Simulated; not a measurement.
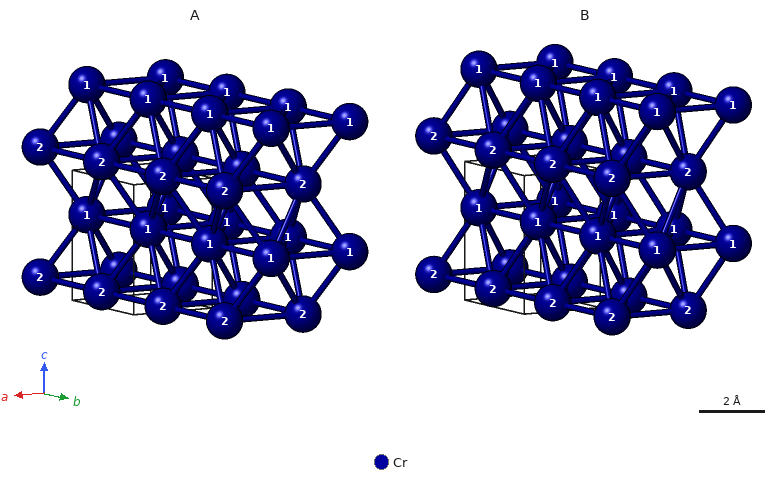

Two geometries of a crystal of Cr (built on the hcp type) (coarse preliminary run), drawn at one scale. One is the start of a relaxation, the other its converged end. Style: ball-and-stick. Shown: the cell of the calculation, repeated 2 × 4 × 2 with one cell outlined, from a free direction.

The calculation used DFT PBE, scalar-relativistic, plane waves, PAW. Settings: plane-wave cutoff 420 eV; k-point mesh 8 × 8 × 6; occupations gaussian; smearing width 0.05 eV; collinear spin; cell and atoms relaxed; force threshold 0.03 eV/Å; at most 60 steps.

> Which one is relaxed?

Structure B is the relaxed one. The energy falls by 92.2 meV per cell of the calculation in 7 accepted moves (9 points after the start). All forces vanish by symmetry, so only the cell relaxes. The pressure goes from −1.12 to 0.01 GPa. The SCF was repeated twice at an unchanged geometry on a basis and grid sized afresh for the cell, which shifted the energy by 1.2 meV per cell of the calculation at most. No atom moves by more than 0.005 Å relative to the cell. The drawn cell changes as follows: a = b 2.566 → 2.483 Å (−3.2 %), c 4.190 → 4.463 Å (+6.5 %); the volume changes by −0.2 %. Some distances before and after: Cr1–Cr2 2.566 → 2.652 Å, Cr1–Cr1 2.566 → 2.483 Å. The space group stays P6_3/mmc (No. 194). The program noted that the starting moments weren't kept.

Time and hardware: the PBE cell relaxation behind this (2 atoms in its input) took 17 s (wall time) on 2 threads (processor not recorded). The program was a development build.
